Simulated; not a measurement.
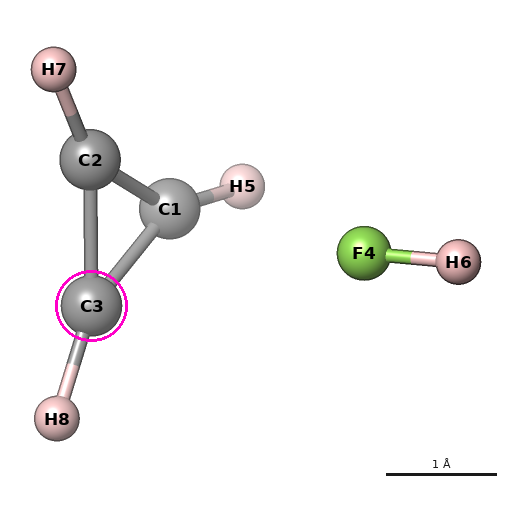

Orthographic view. Distant atoms are faded towards the background colour. Charge +1, singlet. The geometry was computed by an optimisation with PBE-D4/def2-SVP. No frequency run is at hand to confirm it as a minimum.

Which atoms are bonded to the circled atom?

The circled atom is C3; it is bonded to C1, C2, H8.

Which atom is farthest from the viewer?

H5, 1.8 Å behind the mean position.

Of C1 and C2, which is nearer the viewer?

C2; the bond to C1 points away from the viewer, so it looks shorter than its 1.37 Å.

Cost: the calculation behind this (8 atoms in its input) needed 47 s (wall time) on 2 threads of Arm Neoverse N1. The host was shared with other jobs. The program was a development build.
